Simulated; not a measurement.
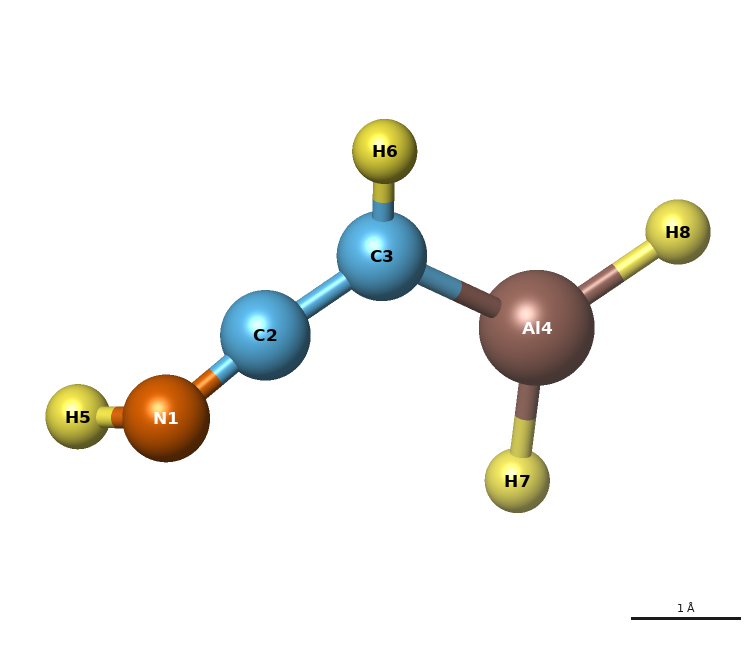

The atoms are numbered. The computed structure is the end point of a PBE0-D4/def2-TZVP optimisation. No frequency run is at hand to confirm it as a minimum.

Give the bond lengths.

```csv
bond,length (Å)
N1–C2,1.213
N1–H5,1.014
C2–C3,1.311
C3–Al4,1.916
C3–H6,1.086
Al4–H7,1.584
Al4–H8,1.585
```

Cost: the PBE0-D4/def2-TZVP run behind this (8 atoms in its input) took 30 s of wall time on 2 threads of Arm Neoverse V1. The host was shared with other jobs. The program was a development build.
